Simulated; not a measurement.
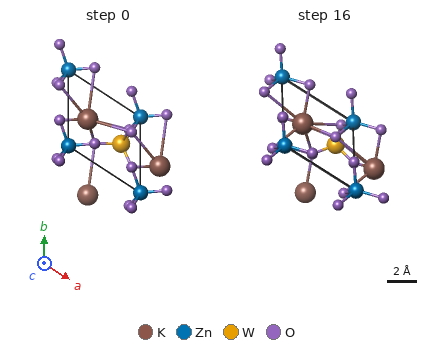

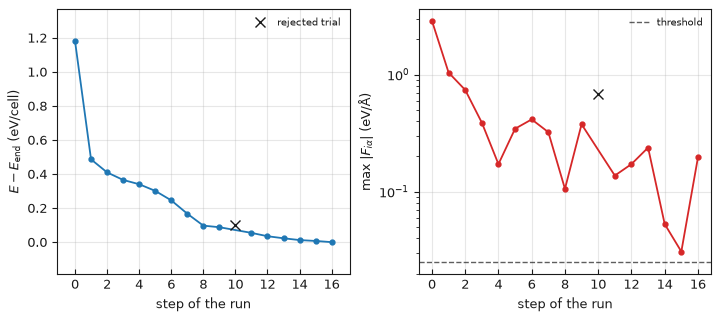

First and last geometry of a relaxation of crystalline KZnWO₄ (a generated structure, set up in P1) (coarse preliminary run), with the history of the run. A ball-and-stick model of the cell of the calculation, reduced to other axes, seen along the c axis. Lengths and directions refer to the drawn axes.

Level of theory: DFT PBE, scalar-relativistic, plane waves, PAW. Settings: plane-wave cutoff 420 eV; k-point mesh 4 × 4 × 4; occupations gaussian; smearing width 0.2 eV; no spin polarisation; cell and atoms relaxed; force threshold 0.025 eV/Å; at most 60 steps.

**What do the curves and the structures tell?**

The run was cut off at its time limit before the relaxation converged, so the last structure is only a point on the way. Over 15 accepted moves (16 points after the start) the energy falls by 1.182 eV per cell of the calculation. The largest force component goes from 2.9 to 0.2 eV/Å. Pressure: −4.15 GPa at the start and −0.14 GPa at the end. The line search rejected the trial step at point 10 of the run, counted from 0. The atom that moves furthest relative to the cell is an O atom (0.77 Å along [1 −3 0]). Largest moves by element: O 0.77 Å, K 0.23 Å, W 0.20 Å, Zn 0.07 Å. The drawn cell changes as follows: a 6.071 → 5.946 Å (−2.1 %), b 6.079 → 5.537 Å (−8.9 %), c 6.173 → 5.947 Å (−3.7 %), α 118.3° → 118.8°, β 91.3° → 91.8°, γ 118.0° → 118.6°; the volume changes by −15.7 %. Some distances before and after: K–O 3.676 → 2.878 Å, K–O 3.773 → 2.999 Å, K–O 3.536 → 2.844 Å, K–O 3.477 → 2.838 Å. New near contacts form: K–O (3.77 → 3.00 Å). Bond angles that change, for instance: Zn–O–W 173.0° → 135.2°, Zn–O–W 171.8° → 135.0°, Zn–O–W 163.8° → 134.1°. The space group stays P1 (No. 1). Cost: 7.2 min on 1 thread of Arm Neoverse V1, with other jobs on the host, peak memory 0.57 GiB.

```tsv
step	E − E(0), meV/atom	largest force component, eV/Å	pressure, GPa	volume, Å³/atom	note
0	0.00	2.8751	-4.15	23.993	
1	-99.38	1.0402	-0.32	23.030	
2	-110.30	0.7391	0.94	22.934	
3	-116.63	0.3888	0.61	23.151	
4	-120.23	0.1720	-0.04	23.353	
5	-125.80	0.3449	-1.14	23.469	
6	-133.77	0.4143	-1.20	23.241	
7	-144.96	0.3224	-0.34	22.562	
8	-154.99	0.1059	-0.05	21.808	
9	-156.31	0.3764	-1.21	21.228	
10	-154.46	0.6826	1.15	20.638	rejected
11	-161.06	0.1373	-0.32	20.947	
12	-163.87	0.1721	-0.35	20.735	
13	-165.59	0.2379	-0.49	20.518	
14	-167.10	0.0529	-0.18	20.720	
15	-167.84	0.0308	-0.07	20.568	
16	-168.83	0.1962	-0.14	20.227
```
